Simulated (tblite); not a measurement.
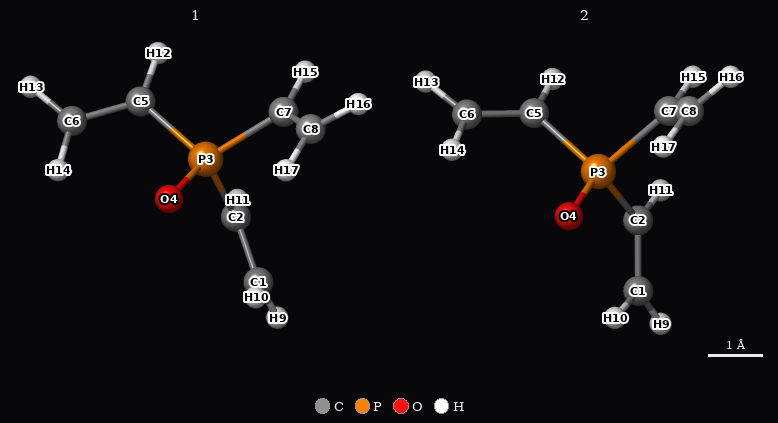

Two geometries of C$_{6}$H$_{9}$OP, drawn at one scale. One is the start of a relaxation, the other its converged end. The picture is a ball-and-stick view, seen at a tilt.

Computed with GFN2-xTB geometry optimisation, gas phase in tblite 0.8.0. 

> Which of the two is the end point?

Structure 2 is the relaxed one. After 108 geometry steps the energy has fallen by 7.41 kcal/mol. The atom that moves furthest after the best rigid fit is H10 (0.88 Å). By element the largest moves are H 0.88 Å, C 0.43 Å, O 0.38 Å, P 0.24 Å. Among the contacts that change: P3–C5 1.784 → 1.818 Å, P3–C7 1.785 → 1.818 Å, C1–C2 1.351 → 1.321 Å, P3–O4 1.493 → 1.465 Å. Bond angles that change, for instance: C5–P3–C7 112.1° → 103.6°, O4–P3–C5 106.7° → 114.9°, C2–C1–H9 116.9° → 123.2°. Groups turn about C2–P3 by about 30°, P3–C5 by about 30°.

Cost: the GFN2-xTB geometry optimisation behind this (17 atoms in its input) took 0.57 s (wall time) on one thread of Arm Neoverse V2, with a peak memory of 0.18 GiB. The host was shared with other jobs.
